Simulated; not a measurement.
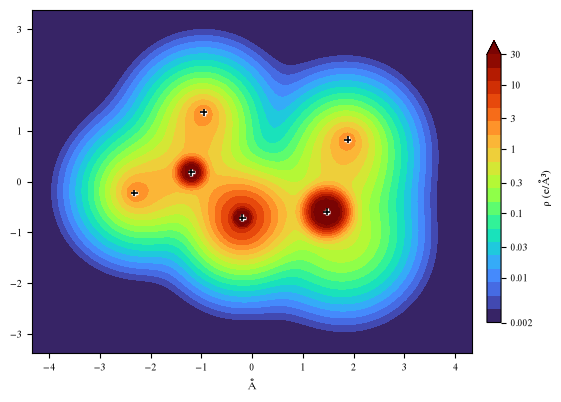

The electron density on a plane through atoms (crosses mark nuclei in the plane).

Theory: isolated molecule in a Gaussian basis; Kohn-Sham density functional theory, functional PBE0.

Candidates:
A. C₂H₆AlF
B. BH₅OSi
C. CH₄InN

Question: Which candidate gave the map?

Answer: Candidate B: BH₅OSi on the plane of atoms O2, B1 and H5, which holds B, O, Si and H. B–O (1.35 Å): ρ at the midpoint is about 2.1 e/Å³. Si–O (1.66 Å): the density is about 1.1 e/Å³ at the midpoint.

Time and hardware: 3 timed runs behind this (inputs of 7 to 10 atoms) needed 2.5 to 9.3 s of wall time each, on 1 to 2 threads of Arm Neoverse V2. The hosts were shared, so the times are rough. The program was a development build.
